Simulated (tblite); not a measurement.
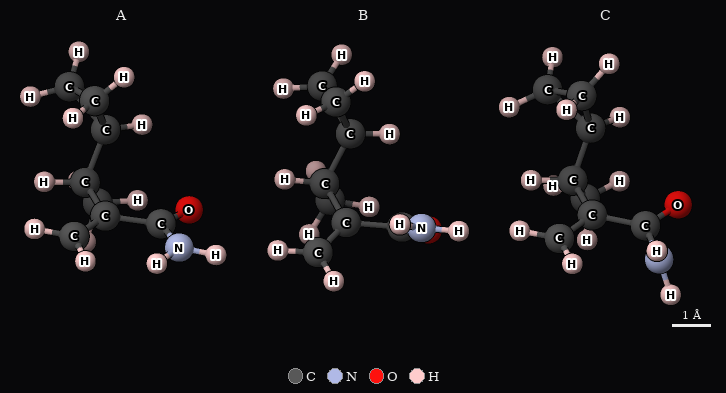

3 geometries from one relaxation of C8H13NO, in shuffled order. The picture is a ball-and-stick view, seen from a free direction.

The calculation used tblite, GFN2-xTB geometry optimisation, gas phase. 

Question: Order the frames from highest to lowest energy.

Answer: C, A, B. They are steps 0, 41, 172, at +1.756 eV, +0.116 eV relative to the last. An H atom moves most after the best rigid fit: 1.92 Å. By element the largest moves are H 1.92 Å, O 0.86 Å, N 0.85 Å, C 0.46 Å. Among the contacts that change: C–N 1.415 → 1.355 Å, C–O 1.267 → 1.212 Å, C–H 1.130 → 1.080 Å, C–C 1.544 → 1.497 Å. Bond angles that change, for instance: C–C–H 109.5° → 117.1°, C–C–C 123.8° → 116.6°, C–C–C 112.6° → 119.7°. Groups turn about C–N by about 70°, C–C by about 50°, C–C by about 35°. After 172 geometry steps the energy has fallen by 1.756 eV.
